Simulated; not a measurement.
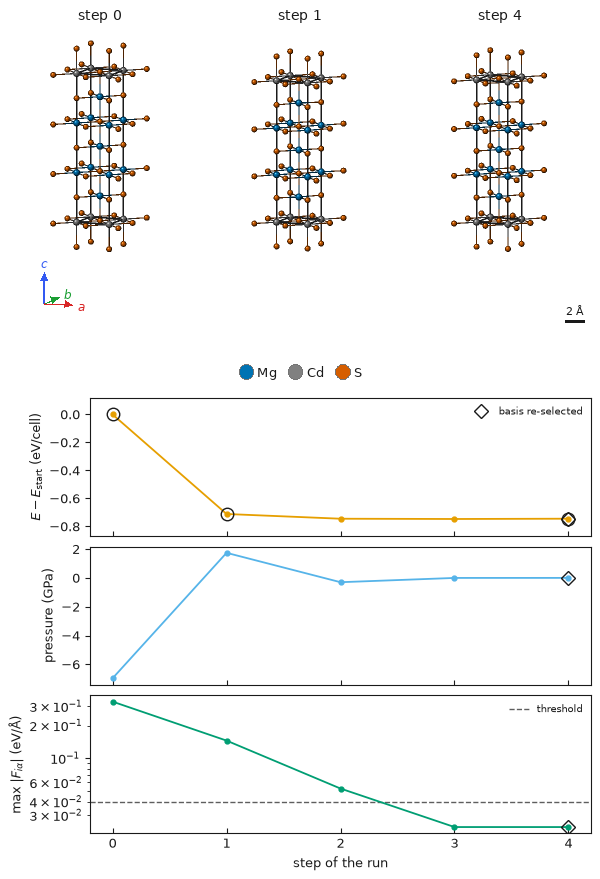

Frames of a relaxation of solid Mg5CdS6 (a generated structure, set up in P4/mmm) (coarse preliminary run), marked on the history of the run. Style: ball-and-stick. Shown: the cell of the calculation, slightly off an axis.

The calculation used DFT PBE, scalar-relativistic, plane waves, PAW. (plane-wave cutoff 420 eV; k-point mesh 4 × 4 × 1; occupations gaussian; smearing width 0.1 eV; no spin polarisation; cell and atoms relaxed; force threshold 0.04 eV/Å; at most 70 steps)

Question: What happens along the run?

Answer: The largest moves relative to the cell, 0.093 Å, are those of S atoms. By element the largest moves are S 0.093 Å, Mg 0.064 Å. Cd stays in place. The drawn cell changes as follows: a = b 3.895 → 3.744 Å (−3.9 %), c 16.524 → 15.810 Å (−4.3 %); the volume changes by −11.6 %. Among the contacts that change: Mg–S 2.754 → 2.583 Å, Mg–S 2.754 → 2.608 Å, Cd–S 2.754 → 2.647 Å, Mg–S 2.754 → 2.647 Å. The space group stays P4/mmm (No. 123). After 3 accepted moves (4 points after the start) the energy has fallen by 0.744 eV per cell of the calculation. Largest force component: 0.33 eV/Å at the start, 0.023 eV/Å at the end. The pressure goes from −6.96 to 0.01 GPa. At 1 point the geometry stayed and the basis and grid were re-selected for the new cell (energy shift of 2.1 meV per cell of the calculation at most each time). Energy changes below include the shifts from bases selected anew. From step 0 to 1: S atoms move most (0.07 Å), volume −13.6 %, energy −0.711 eV per cell of the calculation. From step 1 to 4: Mg atoms move most (0.05 Å), volume +2.3 %, energy −33.6 meV per cell of the calculation.

```tsv
step	E − E(0), meV/atom	largest force component, eV/Å	pressure, GPa	volume, Å³/atom	note
0	0.00	0.3315	-6.96	20.887	
1	-59.23	0.1453	1.75	18.055	
2	-62.04	0.0527	-0.29	18.541	
3	-62.20	0.0233	0.00	18.469	
4	-62.03	0.0233	0.01	18.469	same geometry, new basis
```

Run time: the PBE cell relaxation behind this (12 atoms in its input) took 37 s of wall time on one thread of Intel Xeon Platinum 8488C (Sapphire Rapids), with a peak memory of 0.52 GiB. The command was `dft run input.yaml --threads 1 --pin off --max-ram 2560MiB --backend cpu --events-out ev --progress --plain --runs-dir out`. The host was shared with other jobs. The program was a development build.
